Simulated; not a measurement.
# Single-point calculation, with input and output: ScGa5Co (part 1 of 2)

ScGa5Co (Immm, 7 atoms in the cell), computed with DFT PBE, scalar-relativistic, plane waves, PAW, spin-polarised.

The structure was made by a generator, so it may or may not be a known phase. Figures and captions count atoms from 1; the log counts them from 0 in places.

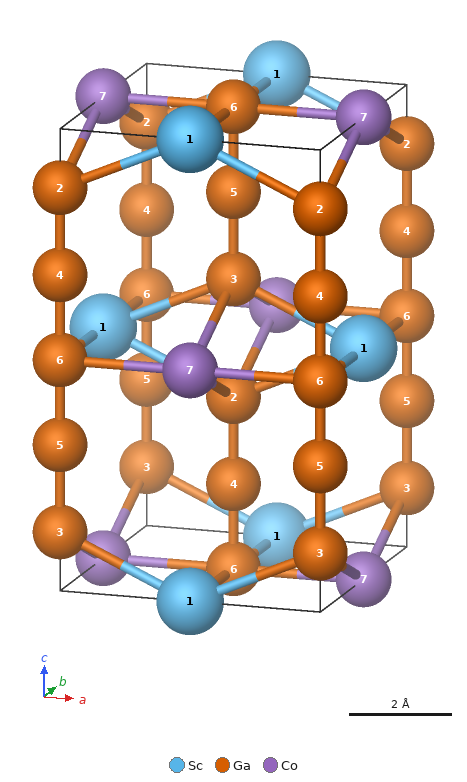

Figure 1. The structure as given in the input (ball-and-stick view of the cell 2 times as large as that of the calculation, set on its symmetry axes, seen slightly off an axis; atoms are numbered from 1 in the order of the input).

Input file
```yaml
crystal:
  lattice:
    - [-2.68823471, 2.72091722, 4.67967422]
    - [2.68823471, -2.72091722, 4.67967422]
    - [2.68823471, 2.72091722, -4.67967422]
  atoms:
    - { symbol: Sc, position: [0.0, 0.5, 0.5] }
    - { symbol: Ga, position: [0.87256099, 0.87256099, 0.0] }
    - { symbol: Ga, position: [0.12743901, 0.12743901, 0.0] }
    - { symbol: Ga, position: [0.68381685, 0.68381685, 0.0] }
    - { symbol: Ga, position: [0.31618315, 0.31618315, 0.0] }
    - { symbol: Ga, position: [0.5, 0.5, 0.0] }
    - { symbol: Co, position: [0.5, 0.0, 0.5], spin: 3.0 }
basis:
  ecutwfc: 420
kpoints:
  mp_grid: { grid: [4, 4, 4] }
hamiltonian:
  xc: pbe
scf:
  occupations: { method: gaussian, width: 0.1 }
  lower_state_search: "off"
output:
  forces: true
  stress: true
  eigenvalues: true
  populations: true
magnetization:
  spin_polarized: true
```

Command:
```bash
dft run input.yaml --threads 4 --pin off --max-ram 8192MiB --backend cpu --events-out ev --progress --plain --runs-dir out
```

Output
```
Engine: dft, aarch64-unknown-linux-gnu
Pseudopotentials: kind: paw
Pseudopotential: Sc, paw, valence charge 11, recommended cutoff 420 eV (normal), Sc.paw
Pseudopotential: Ga, paw, valence charge 13, recommended cutoff 420 eV (normal), Ga.paw
Pseudopotential: Co, paw, valence charge 17, recommended cutoff 420 eV (normal), Co.paw
Functional definition: PBE
  parameter kappa = 0.804
  parameter beta = 0.06672455060314922
  exchange = pbe_x(kappa = kappa, mu = beta*pi^2/3)
  correlation = pbe_c(beta = beta)
Crystal: 7 atoms, lattice volume = 136.917 Å³
Basis set: ecut = 420 eV, 2667 PW (Γ), exchange–correlation on 90×90×90 points (8 copies of the dense FFT grid, shifted against one another)
Bands: 58, of which v1, the nominal top of the filled ones, is band 47 counted from 1 (46 counted from 0)
Symmetry: 8 space group operations
Space group: Immm (ITA 71), of the structure as read, at distance tolerance 5.2e-5 Å
Magnetic group: BNS 71.533 (UNI 631), of the structure as read, at distance tolerance 5.2e-5 Å
k-points: 18 of 64
Non-local potential: Sc, projectors of the file, l = 0: 3, l = 1: 2, l = 2: 3, l = 3: 1
Non-local potential: Ga, projectors of the file, l = 0: 2, l = 1: 2, l = 2: 3, l = 3: 1
Non-local potential: Co, projectors of the file, l = 0: 3, l = 1: 2, l = 2: 3, l = 3: 1
PAW form: soft (Blöchl's): semilocal exchange-correlation on the pseudo side does not see the compensation charge
PAW one-centre angular grid: Sc, 590 points (default); XC on 64 Gauss nodes
PAW one-centre angular grid: Ga, 590 points (default); XC on 64 Gauss nodes
PAW one-centre angular grid: Co, 590 points (default); XC on 64 Gauss nodes
Initial density: superposition of atomic densities (chi_scale 0.1, normalization cell, long waves kept (reshape's long-wave potential 0.00 eV rms))
Starting moments: Σ|m| = 3 μB on 1 of 7 sites
Initial wavefunctions: pseudopotential atomic-orbital guess
Functional: x = pbe(κ = 0.804, μ = 0.2195149727645171), c = pbe(β = 0.06672455060314922)
SCF iter   1: F=—  HF=-26159.039378 eV  |F-HF|=—  |Δ(HF+E_count)|=         —  Δρ=6.47e-2 (↑3.39e-2 ↓6.47e-2)  dr2=4.80e0  dr2_m=2.05e0  M=1.828 μB ∫|m|=2.105 μB  β_m=0.30  ethr=3.10e-3  ⟨swp⟩=6.3  Hψ=8463  notcnv=0
preconditioner: auto → Kerker (q_TF=auto, 2.558 Å⁻¹)  [metal: Δε(μ)=0.009 eV  Ē_g=13.518 eV  σ=0.100 eV  W_gap=0.05  n_scr=34 (ndim 8)  ℏωp=27.8 eV  f_vac=0.000  D(μ)=8.23/eV (n_scr^D=88)]
spin=Collinear: Kerker preconditioning applied to the charge; magnetization (m = ρ↑ − ρ↓) channel mixes plain (no charge-response kernel on spin).
SCF iter   2: F=—  HF=-26158.975939 eV  |F-HF|=—  |Δ(HF+E_count)|=   6.34e-2  Δρ=6.78e-2 (↑4.42e-2 ↓6.78e-2)  dr2=1.83e1  dr2_m=2.22e-1  M=3.166 μB ∫|m|=3.528 μB  β_m=0.30  ethr=3.10e-3  ⟨swp⟩=2.4  Hψ=2931  notcnv=0  defer=114
SCF iter   3: F=—  HF=-26158.568375 eV  |F-HF|=—  |Δ(HF+E_count)|=   4.08e-1  Δρ=9.92e-2 (↑2.75e-2 ↓9.92e-2)  dr2=8.83e0  dr2_m=4.48e0  M=1.464 μB ∫|m|=1.778 μB  β_m=0.30  ethr=3.10e-3  ⟨swp⟩=2.3  Hψ=2780  notcnv=0  defer=112
SCF iter   4: F=—  HF=-26157.972203 eV  |F-HF|=—  |Δ(HF+E_count)|=   5.96e-1  Δρ=4.38e-2 (↑3.05e-2 ↓4.38e-2)  dr2=5.99e-1  dr2_m=1.68e0  M=2.017 μB ∫|m|=2.413 μB  β_m=0.30  ethr=3.10e-3  ⟨swp⟩=2.1  Hψ=2898  notcnv=0  defer=109
SCF iter   5: F=—  HF=-26158.050336 eV  |F-HF|=—  |Δ(HF+E_count)|=   7.81e-2  Δρ=4.08e-2 (↑2.14e-2 ↓4.08e-2)  dr2=6.34e-1  dr2_m=1.21e0  M=1.956 μB ∫|m|=2.315 μB  β_m=0.30  ethr=6.44e-4  ⟨swp⟩=2.8  Hψ=3602  notcnv=0  defer=109
SCF iter   6: F=—  HF=-26158.103069 eV  |F-HF|=—  |Δ(HF+E_count)|=   5.27e-2  Δρ=2.93e-2 (↑1.57e-2 ↓2.93e-2)  dr2=3.60e-1  dr2_m=6.28e-1  M=1.963 μB ∫|m|=2.314 μB  β_m=0.30  ethr=6.44e-4  ⟨swp⟩=1.4  Hψ=2099  notcnv=0  defer=109
Mixer restart at iter 6: flushing history
spin-set hold released at iteration 6 (the charge has settled, or the pull on large starting moments outlasts its swing): the magnetisation degrees of freedom join the quasi-Newton model from the next iteration; the mixer history was flushed
SCF iter   7: F=—  HF=-26158.155761 eV  |F-HF|=—  |Δ(HF+E_count)|=   5.27e-2  Δρ=1.73e-2 (↑1.73e-2 ↓1.20e-2)  dr2=9.96e-1  dr2_m=1.72e-2  M=2.207 μB ∫|m|=2.611 μB  β_m=0.29  ethr=3.87e-4  ⟨swp⟩=2.0  Hψ=2617  notcnv=0  defer=111
SCF iter   8: F=—  HF=-26158.208616 eV  |F-HF|=—  |Δ(HF+E_count)|=   5.29e-2  Δρ=5.01e-2 (↑7.34e-3 ↓5.01e-2)  dr2=2.77e0  dr2_m=1.01e0  M=1.697 μB ∫|m|=2.005 μB  β_m=0.02  ethr=3.87e-4  ⟨swp⟩=2.1  Hψ=2890  notcnv=0  defer=111  recentre
SCF iter   9: F=—  HF=-26158.130656 eV  |F-HF|=—  |Δ(HF+E_count)|=   7.80e-2  Δρ=1.31e-2 (↑1.31e-2 ↓7.70e-3)  dr2=5.21e-2  dr2_m=1.29e-1  M=2.048 μB ∫|m|=2.418 μB  β_m=0.08  ethr=3.87e-4  ⟨swp⟩=2.0  Hψ=2633  notcnv=0  defer=109
SCF iter  10: F=—  HF=-26158.148351 eV  |F-HF|=—  |Δ(HF+E_count)|=   1.77e-2  Δρ=8.70e-3 (↑8.70e-3 ↓3.23e-3)  dr2=4.83e-2  dr2_m=3.89e-2  M=2.036 μB ∫|m|=2.386 μB  β_m=0.20  ethr=5.60e-5  ⟨swp⟩=1.6  Hψ=2361  notcnv=0  defer=112
SCF iter  11: F=—  HF=-26158.158837 eV  |F-HF|=—  |Δ(HF+E_count)|=   1.05e-2  Δρ=2.02e-3 (↑8.94e-4 ↓2.02e-3)  dr2=6.16e-3  dr2_m=1.19e-3  M=1.989 μB ∫|m|=2.294 μB  β_m=0.60  ethr=5.20e-5  ⟨swp⟩=2.0  Hψ=2597  notcnv=0  defer=112
SCF iter  12: F=—  HF=-26158.160389 eV  |F-HF|=—  |Δ(HF+E_count)|=   1.55e-3  Δρ=2.82e-3 (↑5.06e-4 ↓2.82e-3)  dr2=1.12e-2  dr2_m=2.21e-3  M=2.010 μB ∫|m|=2.308 μB  β_m=0.80  ethr=6.62e-6  ⟨swp⟩=2.2  Hψ=3214  notcnv=0  defer=114
SCF iter  13: F=—  HF=-26158.161606 eV  |F-HF|=—  |Δ(HF+E_count)|=   1.22e-3  Δρ=9.03e-4 (↑2.54e-4 ↓9.03e-4)  dr2=6.25e-4  dr2_m=2.58e-4  M=2.007 μB ∫|m|=2.294 μB  β_m=0.90  ethr=6.62e-6  ⟨swp⟩=2.0  Hψ=3271  notcnv=0  defer=114
SCF iter  14: F=—  HF=-26158.163169 eV  |F-HF|=—  |Δ(HF+E_count)|=   1.56e-3  Δρ=2.96e-3 (↑6.20e-4 ↓2.96e-3)  dr2=1.37e-2  dr2_m=1.86e-3  M=1.988 μB ∫|m|=2.268 μB  β_m=0.95  ethr=6.72e-7  ⟨swp⟩=2.0  Hψ=3714  notcnv=0  defer=114  recentre
SCF iter  15: F=—  HF=-26158.163782 eV  |F-HF|=—  |Δ(HF+E_count)|=   6.13e-4  Δρ=1.21e-3 (↑1.13e-4 ↓1.21e-3)  dr2=4.77e-4  dr2_m=4.73e-4  M=2.002 μB ∫|m|=2.286 μB  β_m=0.97  ethr=6.72e-7  ⟨swp⟩=2.0  Hψ=3746  notcnv=0  defer=114
SCF iter  16: F=—  HF=-26158.165255 eV  |F-HF|=—  |Δ(HF+E_count)|=   1.47e-3  Δρ=1.50e-3 (↑1.07e-4 ↓1.50e-3)  dr2=8.02e-4  dr2_m=6.96e-4  M=1.997 μB ∫|m|=2.280 μB  β_m=0.99  ethr=5.12e-7  ⟨swp⟩=2.0  Hψ=3669  notcnv=0  defer=114
SCF iter  17: F=—  HF=-26158.166276 eV  |F-HF|=—  |Δ(HF+E_count)|=   1.02e-3  Δρ=1.65e-3 (↑2.21e-4 ↓1.65e-3)  dr2=1.76e-3  dr2_m=7.87e-4  M=1.998 μB ∫|m|=2.281 μB  β_m=0.99  ethr=5.12e-7  ⟨swp⟩=2.0  Hψ=3731  notcnv=0  defer=114
SCF iter  18: F=—  HF=-26158.165744 eV  |F-HF|=—  |Δ(HF+E_count)|=   5.32e-4  Δρ=1.57e-3 (↑1.21e-4 ↓1.57e-3)  dr2=9.39e-4  dr2_m=7.52e-4  M=1.994 μB ∫|m|=2.276 μB  β_m=0.49  ethr=5.12e-7  ⟨swp⟩=2.0  Hψ=2225  notcnv=0  defer=114
SCF iter  19: F=—  HF=-26158.166811 eV  |F-HF|=—  |Δ(HF+E_count)|=   1.07e-3  Δρ=1.70e-3 (↑1.81e-4 ↓1.70e-3)  dr2=1.37e-3  dr2_m=8.40e-4  M=1.986 μB ∫|m|=2.265 μB  β_m=1.00  ethr=5.12e-7  ⟨swp⟩=2.0  Hψ=3654  notcnv=0  defer=114
SCF iter  20: F=—  HF=-26158.165945 eV  |F-HF|=—  |Δ(HF+E_count)|=   8.66e-4  Δρ=1.84e-3 (↑1.81e-4 ↓1.84e-3)  dr2=2.11e-3  dr2_m=9.65e-4  M=1.988 μB ∫|m|=2.267 μB  β_m=0.18  ethr=5.12e-7  ⟨swp⟩=2.0  Hψ=3634  notcnv=0  defer=114
SCF iter  21: F=—  HF=-26158.166799 eV  |F-HF|=—  |Δ(HF+E_count)|=   8.54e-4  Δρ=1.55e-3 (↑1.63e-4 ↓1.55e-3)  dr2=8.13e-4  dr2_m=7.37e-4  M=1.989 μB ∫|m|=2.268 μB  β_m=0.17  ethr=5.12e-7  ⟨swp⟩=2.0  Hψ=3649  notcnv=0  defer=114
SCF iter  22: F=—  HF=-26158.165109 eV  |F-HF|=—  |Δ(HF+E_count)|=   1.69e-3  Δρ=1.32e-3 (↑1.90e-4 ↓1.32e-3)  dr2=5.07e-4  dr2_m=5.45e-4  M=1.998 μB ∫|m|=2.278 μB  β_m=0.75  ethr=5.12e-7  ⟨swp⟩=2.1  Hψ=3647  notcnv=0  defer=114
SCF iter  23: F=—  HF=-26158.161286 eV  |F-HF|=—  |Δ(HF+E_count)|=   3.82e-3  Δρ=4.93e-4 (↑1.02e-4 ↓4.93e-4)  dr2=1.31e-4  dr2_m=8.95e-5  M=2.019 μB ∫|m|=2.308 μB  β_m=1.00  ethr=5.12e-7  ⟨swp⟩=2.5  Hψ=3715  notcnv=0  defer=114
SCF iter  24: F=—  HF=-26158.161206 eV  |F-HF|=—  |Δ(HF+E_count)|=   7.94e-5  Δρ=7.04e-4 (↑8.76e-5 ↓7.04e-4)  dr2=6.75e-4  dr2_m=1.31e-4  M=2.020 μB ∫|m|=2.307 μB  β_m=1.00  ethr=1.41e-7  ⟨swp⟩=2.0  Hψ=3922  notcnv=0  defer=114  recentre
SCF iter  25: F=—  HF=-26158.161289 eV  |F-HF|=—  |Δ(HF+E_count)|=   8.30e-5  Δρ=4.48e-4 (↑9.69e-5 ↓4.48e-4)  dr2=3.00e-4  dr2_m=4.43e-5  M=2.015 μB ∫|m|=2.301 μB  β_m=1.00  ethr=1.41e-7  ⟨swp⟩=2.0  Hψ=3694  notcnv=0  defer=114
SCF iter  26: F=—  HF=-26158.161202 eV  |F-HF|=—  |Δ(HF+E_count)|=   8.72e-5  Δρ=2.19e-4 (↑5.68e-5 ↓2.19e-4)  dr2=9.41e-5  dr2_m=9.84e-6  M=2.023 μB ∫|m|=2.310 μB  β_m=0.82  ethr=1.41e-7  ⟨swp⟩=2.0  Hψ=3694  notcnv=0  defer=114
SCF iter  27: F=—  HF=-26158.161323 eV  |F-HF|=—  |Δ(HF+E_count)|=   1.21e-4  Δρ=7.91e-5 (↑1.25e-5 ↓7.91e-5)  dr2=9.34e-6  dr2_m=1.63e-6  M=2.021 μB ∫|m|=2.307 μB  β_m=0.91  ethr=1.01e-7  ⟨swp⟩=1.5  Hψ=2077  notcnv=0  defer=115
SCF iter  28: F=—  HF=-26158.161323 eV  |F-HF|=—  |Δ(HF+E_count)|=   3.02e-7  Δρ=1.27e-4 (↑1.53e-5 ↓1.27e-4)  dr2=2.53e-5  dr2_m=4.06e-6  M=2.021 μB ∫|m|=2.307 μB  β_m=0.91  ethr=1.00e-8  ⟨swp⟩=2.0  Hψ=3635  notcnv=0  defer=115
SCF iter  29: F=—  HF=-26158.161325 eV  |F-HF|=—  |Δ(HF+E_count)|=   1.98e-6  Δρ=1.30e-4 (↑1.87e-5 ↓1.30e-4)  dr2=2.76e-5  dr2_m=4.06e-6  M=2.020 μB ∫|m|=2.306 μB  β_m=0.96  ethr=1.00e-8  ⟨swp⟩=2.0  Hψ=2248  notcnv=0  defer=115
SCF iter  30: F=—  HF=-26158.161324 eV  |F-HF|=—  |Δ(HF+E_count)|=   9.29e-7  Δρ=2.66e-5 (↑7.49e-6 ↓2.66e-5)  dr2=1.40e-6  dr2_m=1.70e-7  M=2.019 μB ∫|m|=2.305 μB  β_m=0.83  ethr=1.00e-8  ⟨swp⟩=2.0  Hψ=2147  notcnv=0  defer=115
SCF iter  31: F=—  HF=-26158.161326 eV  |F-HF|=—  |Δ(HF+E_count)|=   1.89e-6  Δρ=3.82e-5 (↑4.84e-6 ↓3.82e-5)  dr2=7.56e-7  dr2_m=4.40e-7  M=2.019 μB ∫|m|=2.305 μB  β_m=0.91  ethr=1.50e-9  ⟨swp⟩=2.0  Hψ=3678  notcnv=0  defer=115
SCF iter  32: F=—  HF=-26158.161327 eV  |F-HF|=—  |Δ(HF+E_count)|=   9.97e-7  Δρ=4.38e-5 (↑3.22e-6 ↓4.38e-5)  dr2=5.56e-7  dr2_m=5.88e-7  M=2.019 μB ∫|m|=2.305 μB  β_m=0.96  ethr=8.12e-10  ⟨swp⟩=2.0  Hψ=3501  notcnv=0  defer=115
SCF iter  33: F=—  HF=-26158.161324 eV  |F-HF|=—  |Δ(HF+E_count)|=   2.65e-6  Δρ=2.16e-5 (↑2.33e-6 ↓2.16e-5)  dr2=2.17e-7  dr2_m=1.44e-7  M=2.019 μB ∫|m|=2.305 μB  β_m=0.98  ethr=5.98e-10  ⟨swp⟩=2.0  Hψ=3678  notcnv=0  defer=115
SCF iter  34: F=-26158.161324 eV  HF=-26158.161324 eV  |F-HF|=8.78e-9  |Δ(HF+E_count)|=   4.24e-7  Δρ=5.69e-6 (↑1.34e-6 ↓5.69e-6)  dr2=1.46e-8  dr2_m=1.11e-8  M=2.020 μB ∫|m|=2.305 μB  ethr=1.08e-10  ⟨swp⟩=10.2  Hψ=10667  notcnv=0
The SCF converged. Along the directions that its mixing steps explored, a Ritz value of the dielectric operator 1 − χ₀K read negative at each of the last 4 readings (its real part and the size of its imaginary part sum to between -0.33 and -0.32).
SCF 1 converged in 34 iterations: F = -26158.161324 eV  dr2 = 1.46e-8
  greatest PAW one-centre occupation: 1.003 electrons in one spin orbital (limit 2), on the Co atom at site 6 (counted from 0), in its partial waves of l = 1
```

The PBE single point behind this (7 atoms in its input) needed 12 s on 4 threads of Arm Neoverse V2, with a peak memory of 0.71 GiB. The host was shared, and the program was a development build.
